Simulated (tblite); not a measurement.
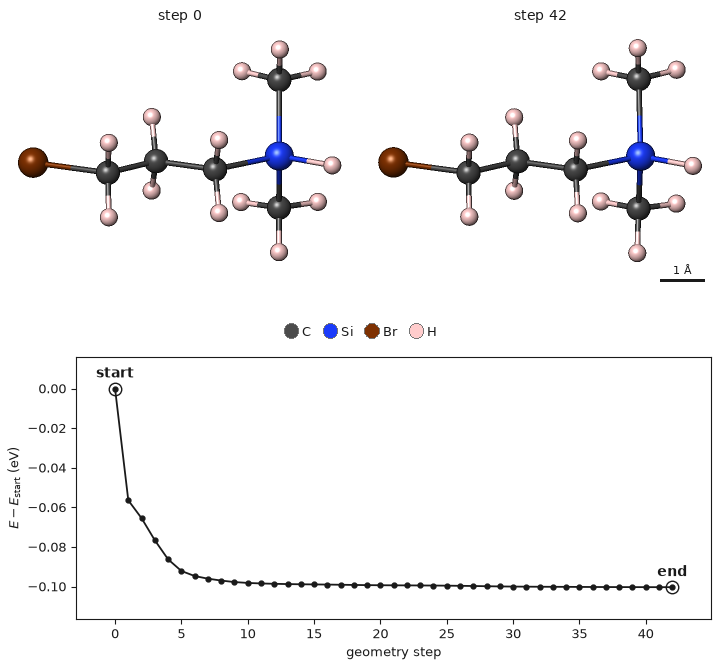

First and last geometry of a relaxation of C$_{5}$H$_{13}$BrSi, with the history of the run. The picture is a ball-and-stick view, seen at a tilt.

Computed with GFN2-xTB geometry optimisation, gas phase in tblite. 

**Read the history and describe the run.**

It converged. An H atom moves most after the best rigid fit: 0.065 Å. Largest moves by element: H 0.065 Å, C 0.055 Å, Si 0.053 Å, Br 0.016 Å. Near-neighbour distances that change, for instance: C–Si 1.845 → 1.902 Å, C–Si 1.896 → 1.916 Å, C–H 1.106 → 1.086 Å, H–Si 1.489 → 1.474 Å. Among the angles between lasting bonds that change: C–Si–H 108.2° → 110.3°, Si–C–C 115.7° → 113.6°, C–Si–C 111.8° → 109.7°. The energy falls by 0.100 eV in 42 geometry steps. Cost: 0.29 s on 1 thread of Arm Neoverse V2 (shared host).

| step | E − E(0), eV |
| --- | --- |
| 0 | 0.0000 |
| 1 | -0.0565 |
| 2 | -0.0655 |
| 3 | -0.0766 |
| 4 | -0.0863 |
| 5 | -0.0921 |
| 6 | -0.0947 |
| 7 | -0.0960 |
| 8 | -0.0970 |
| 9 | -0.0977 |
| 10 | -0.0982 |
| 12 | -0.0986 |
| 13 | -0.0988 |
| 15 | -0.0989 |
| 17 | -0.0991 |
| 18 | -0.0992 |
| 20 | -0.0993 |
| 22 | -0.0994 |
| 23 | -0.0995 |
| 25 | -0.0996 |
| 27 | -0.0997 |
| 29 | -0.0999 |
| 30 | -0.1000 |
| 32 | -0.1001 |
| 34 | -0.1002 |
| 35 | -0.1002 |
| 37 | -0.1003 |
| 39 | -0.1003 |
| 40 | -0.1003 |
| 42 | -0.1003 |
